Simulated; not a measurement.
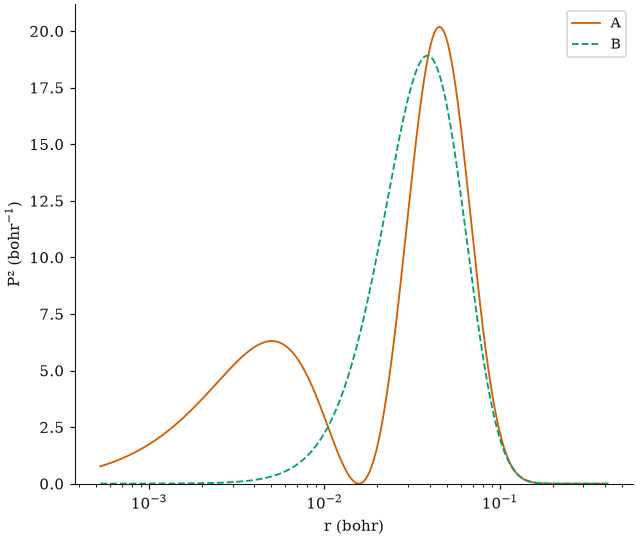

The americium ion Am⁸⁸⁺ in the configuration [He] 2s2 2p3 (high spin). Computed with the in-house radial solver: scalar-relativistic Kohn-Sham, PBEsol, spin-polarised, spherical densities, finite nucleus.

The plot shows the radial probability densities P² of 2p up and 2s up.

### Which curve belongs to which orbital?

A is 2s up; B is 2p up. 2p up: outer maximum at 0.0387 bohr, ⟨r⟩ = 0.0496 bohr, 0 nodes, eigenvalue −29.55 keV; 2s up: outer maximum at 0.0453 bohr, ⟨r⟩ = 0.0533 bohr, 1 node, eigenvalue −33.68 keV.

The run behind this took 0.07 s of wall time on one thread (processor not recorded).
